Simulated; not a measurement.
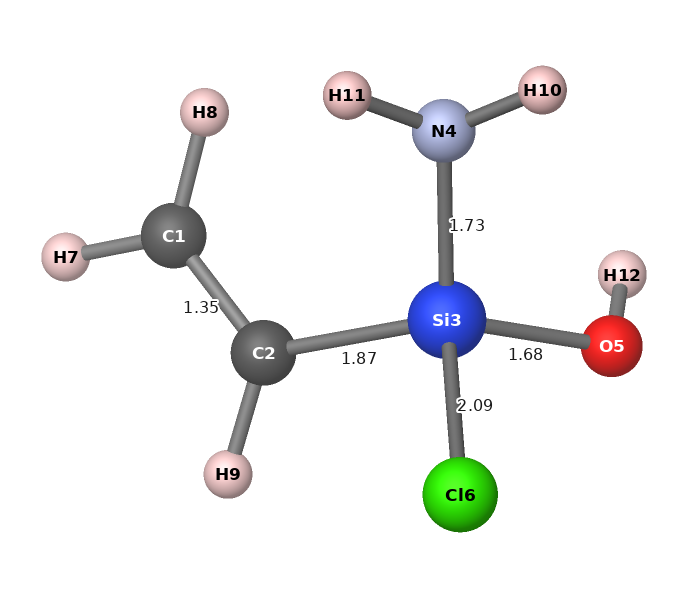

Bond lengths are marked in Å; every bond is drawn as one stick. Computed geometry: PBE-D4/def2-SVP optimisation. No frequency run is at hand to confirm it as a minimum.

Question: Which of the marked bonds are single, double, triple or aromatic?

Answer: C1–C2 double; C2–Si3 single; Si3–N4 single; Si3–O5 single; Si3–Cl6 single.

Question: Give the structure as SMILES.

Answer: C=C[Si@](N)(O)Cl

Cost: the run behind this (12 atoms in its input) took 29 s (wall time) on 2 threads of AMD EPYC 7R13. The host was shared, and the program was a development build.
